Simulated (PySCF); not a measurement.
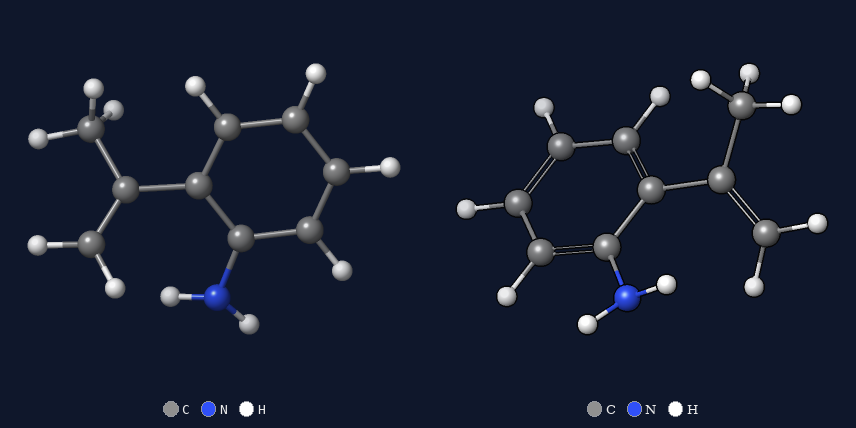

Both panels show the same species.

The computed structure is the end point of a PBE0-D3(BJ)/def2-SVP optimisation. No frequency run is at hand to confirm it as a minimum.

Question: What is the molecular formula?

Answer: C₉H₁₁N, 21 atoms: 9 carbon, 11 hydrogen and 1 nitrogen.

Question: Count the bonded pairs by element.

Answer: 9 C–C, 9 C–H, 2 N–H, 1 C–N.

More results for the same structure follow; atom numbers are the same in all pictures, views and colours differ.

## Geometry

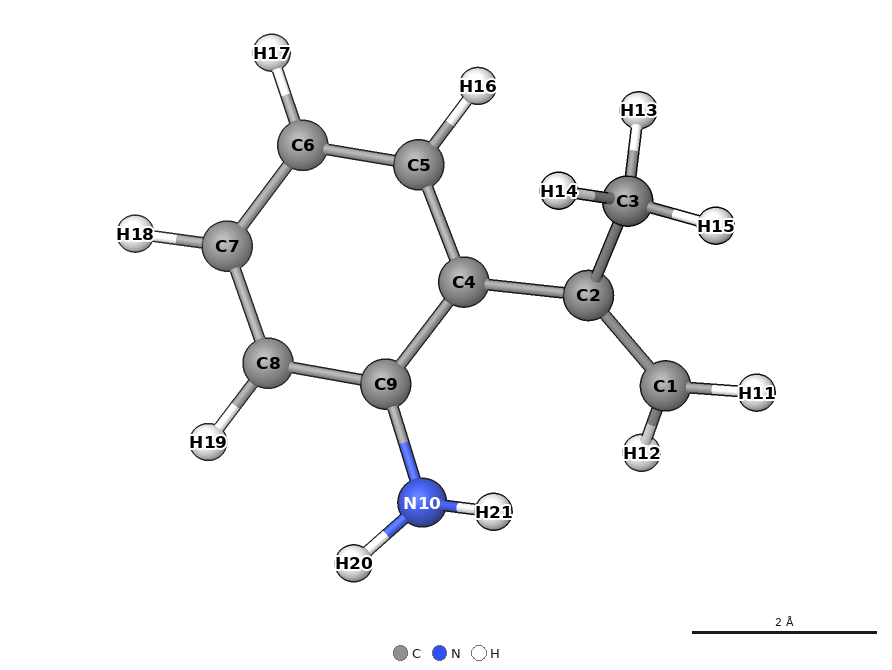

Atoms carry their numbers in the input. No frequency run is at hand to confirm it as a minimum.

Question: How are the neighbours of atom 4 arranged?

Answer: C4 has 3 neighbours (C2 at 1.48, C5 at 1.40, C9 at 1.42 Å); the arrangement is trigonal planar.

Question: What is the geometry at C1?

Answer: C1 has 3 neighbours (C2 at 1.35, H11 at 1.09, H12 at 1.09 Å); the arrangement is trigonal planar.

Question: Describe the coordination of atom 8.

Answer: C8 has 3 neighbours (C7 at 1.39, C9 at 1.41, H19 at 1.09 Å); the arrangement is trigonal planar.

Question: What is the geometry at C7?

Answer: C7 has 3 neighbours (C6 at 1.39, C8 at 1.39, H18 at 1.09 Å); the arrangement is trigonal planar.

Question: What is the dihedral angle C2–C4–C9–N10?

Answer: 2° in size, that is syn (eclipsed).

## Electronic properties

No frequency run is at hand to confirm it as a minimum. Properties computed with PBE0/pcSseg-1 in acetonitrile (IEF-PCM) (PySCF 2.14.0).

Question: What is the dipole moment?

Answer: 2.12 D.

Question: Estimate the HOMO energy (Kohn–Sham orbital).

Answer: −5.88 eV.

Question: Estimate the HOMO–LUMO gap.

Answer: 5.17 eV.

## NMR shielding

The questions are on isotropic NMR shieldings of the C atoms. No frequency run is at hand to confirm it as a minimum. Level of theory: GIAO PBE0/pcSseg-1 NMR shielding, non-relativistic, IEF-PCM tetrahydrofuran (PySCF 2.14.0).

Question: Which C atom is the most shielded (lowest chemical shift)?

Answer: C3 (157.7 ppm).

Question: Which C atom is the least shielded (highest chemical shift)?

Answer: C2 (32.1 ppm).

Question: How wide is the range of C shifts?

Answer: 125.6 ppm.

Give the isotropic NMR shieldings of the C atoms atom by atom.

| atom | σ (ppm) |
| --- | --- |
| C1 | 63.0 |
| C2 | 32.1 |
| C3 | 157.7 |
| C4 | 55.8 |
| C5 | 51.5 |
| C6 | 63.8 |
| C7 | 50.3 |
| C8 | 65.9 |
| C9 | 34.8 |

## Ring current

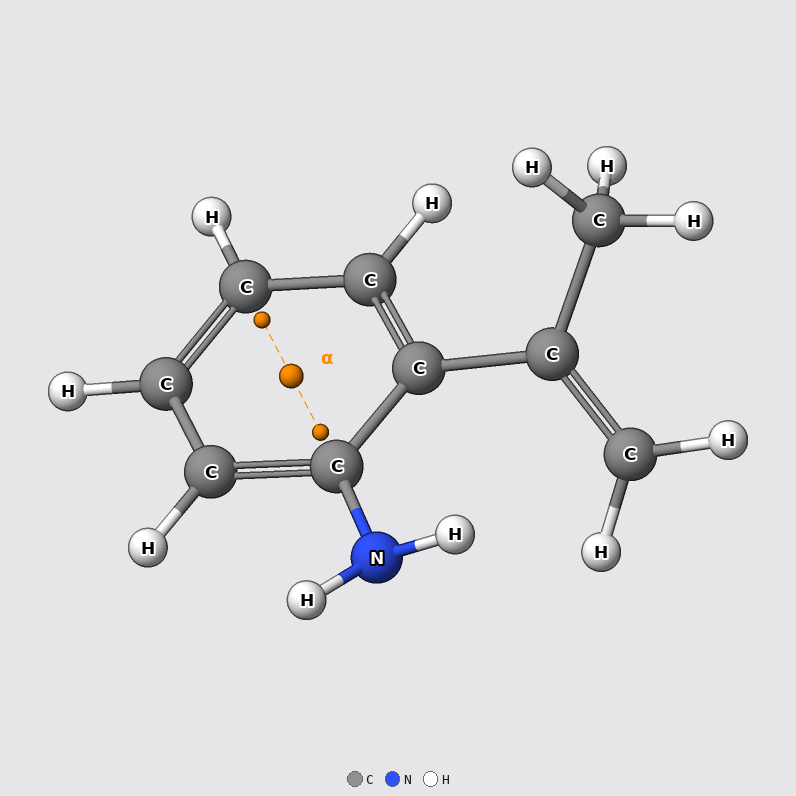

The small points mark where nucleus-independent chemical shifts (NICS) were computed: at the centre of each lettered ring and 1 Å above and below it. No frequency run is at hand to confirm it as a minimum. Method: GIAO PBE0/pcSseg-1 NMR shielding, non-relativistic, IEF-PCM tetrahydrofuran (PySCF 2.14.0).

Give NICS(0), NICS(1) and the out-of-plane component NICS(1)zz for each ring (means of the two sides).

```csv
ring,members,NICS(0),NICS(1),NICS(1)zz
α,C6,−7.7,−9.8,−23.2
```

Values in ppm.

Question: What do the values say about the ring currents?

Answer: Ring α: diatropic, as in an aromatic ring. NICS is one index among several.

Wall times with 21 atoms in the input: PBE0/pcSseg-1 NMR shielding (2 runs), 82 to 87 s each; PBE0-D3(BJ)/def2-SVP geometry optimisation, 6 min. They ran on one thread of Arm Neoverse N1. The times give a sense of scale, and aren't a controlled comparison. The hosts were shared, so the times are rough.
